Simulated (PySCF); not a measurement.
C4H11ClSi2

Input

```
{"job": {"kind": "uv", "xc": "wB97X-D", "basis": "def2-SVPD", "ip": true}, "charge": 0, "multiplicity": 1}
C      2.838241    -0.135027    -0.050897
Si     1.134856     0.492190    -0.527278
C      0.047688    -0.815578    -1.398179
Si    -1.193672    -0.617043     0.021068
C     -2.805606     0.193629    -0.560419
Cl    -2.411554     1.697723    -1.459443
C     -0.080874     0.611323     0.941694
H      2.761296    -1.074040     0.518951
H      3.368204     0.600985     0.573890
H      3.450358    -0.328300    -0.945692
H      1.244818     1.768002    -1.299671
H      0.513635    -1.810414    -1.476393
H     -0.339694    -0.527583    -2.387170
H     -1.547055    -1.869861     0.765145
H     -3.457053     0.470310     0.281786
H     -3.378318    -0.458065    -1.236309
H      0.325477     0.255493     1.901146
H     -0.534689     1.602340     1.095102
```

Run with:

```sh
OMP_NUM_THREADS=1 python probes_run.py task.json out
```

Geometry: PBE0-D3(BJ)/def2-SVP.

Computed with PySCF 2.14.0, wB97X-D/def2-SVPD, SCF density, gas phase.

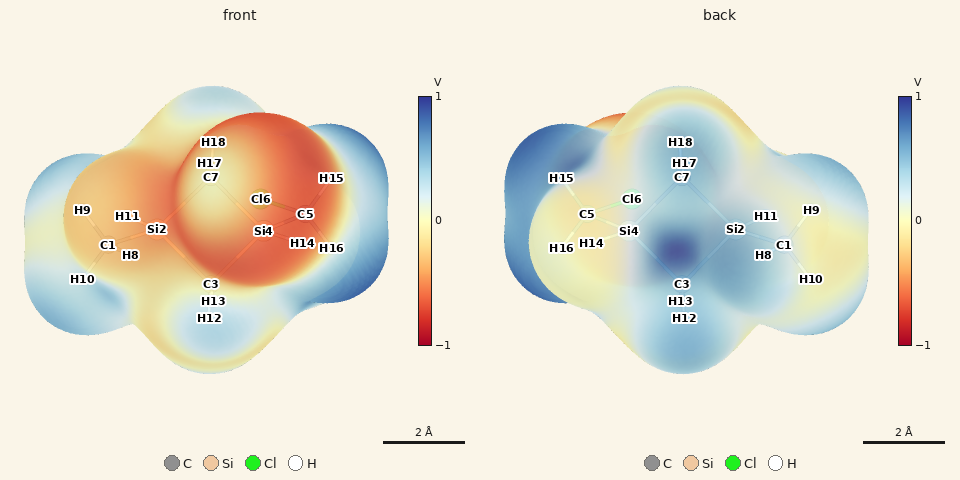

Figure 1. The molecular electrostatic potential painted on the density surface at 0.001 e/bohr³, seen from the front and from behind; red is negative and blue positive.

### Where is the surface potential most negative and most positive?

The most negative region (about −0.7 V) lies over Cl6, the most positive (about +0.8 V) over Si2, Si4, H15 and H16.

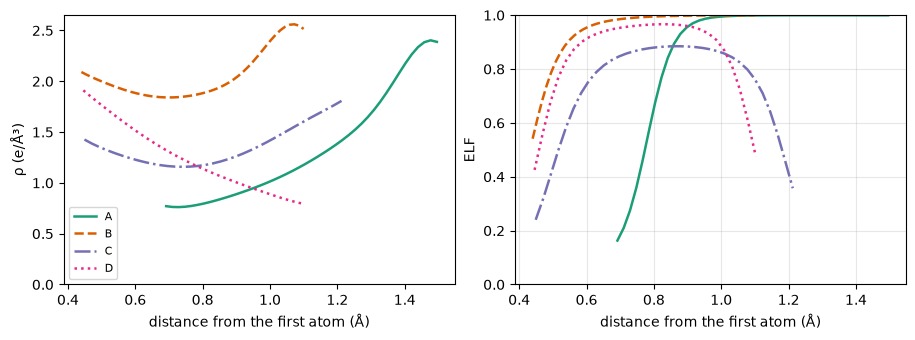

Figure 2. Electron density and electron localisation function along straight lines between neighbouring atoms. The curves leave out the atomic cores.

### Which curve belongs to which contact (C–Cl, C–H, C–Si and Si–H)? The first atom named is at distance zero.

Curve A: Si–H (1.50 Å): ρ at the midpoint is about 0.77 e/Å³; the ELF climbs to about 1 towards the hydrogen, as it does in any bond to H. Curve B: C–H (1.10 Å): ρ is about 1.9 e/Å³ halfway; the ELF climbs to about 1 towards the hydrogen (an ordinary covalent bond to hydrogen). Curve C: C–Cl (1.80 Å): ρ at the midpoint is about 1.3 e/Å³; the ELF peaks at about 0.90 between the atoms, as expected for a shared electron pair. Curve D: C–Si (1.88 Å): ρ is about 0.96 e/Å³ halfway; the ELF peaks at about 0.95 between the atoms, as expected for localised, covalent bonding.

Cost: the TDDFT wB97X-D/def2-SVPD run behind this (18 atoms in its input) needed 4.5 min on one thread of Arm Neoverse V2, with a peak memory of 1.3 GiB. The host was shared, so the time is rough.
